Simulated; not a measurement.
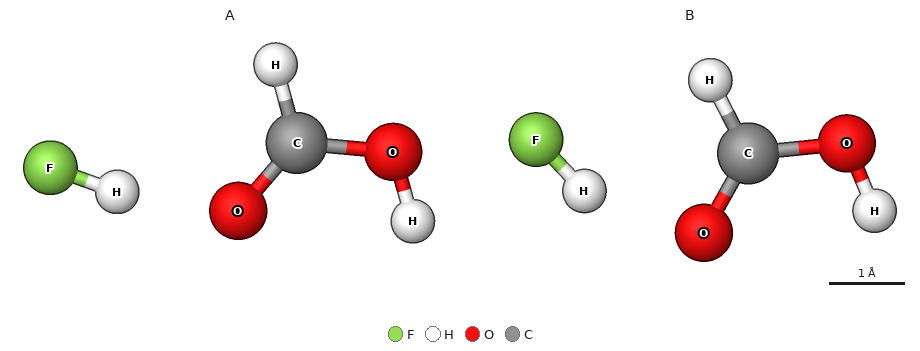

Two geometries of CH₃FO₂ (coarse preliminary run), drawn at one scale. One is the start of a relaxation, the other its converged end. Style: ball-and-stick. Shown face on.

The calculation used an electronic-structure code, RKS PBE-D4/def2-SVP. Settings: force threshold 0.03 eV/Å; at most 250 steps.

Which of the two is the end point?

Structure B is the relaxed one. The largest move after the best rigid fit is that of the F atom, 0.51 Å. By element the largest moves are F 0.51 Å, H 0.40 Å, O 0.31 Å, C 0.18 Å. Some distances before and after: C–O 1.307 → 1.333 Å, C–O 1.202 → 1.222 Å, C–H 1.098 → 1.115 Å, H–O 0.975 → 0.985 Å. Bond angles that change, for instance: C–O–H 111.7° → 107.0°. The energy falls by 2.92 kcal/mol in 9 accepted moves (10 points after the start). Largest force component: 1.4 eV/Å at the start, 0.0093 eV/Å at the end. The line search rejected the trial step at point 2 of the run, counted from 0. Cost: 6.5 s on 4 threads of Intel Xeon Platinum 8488C (shared host).
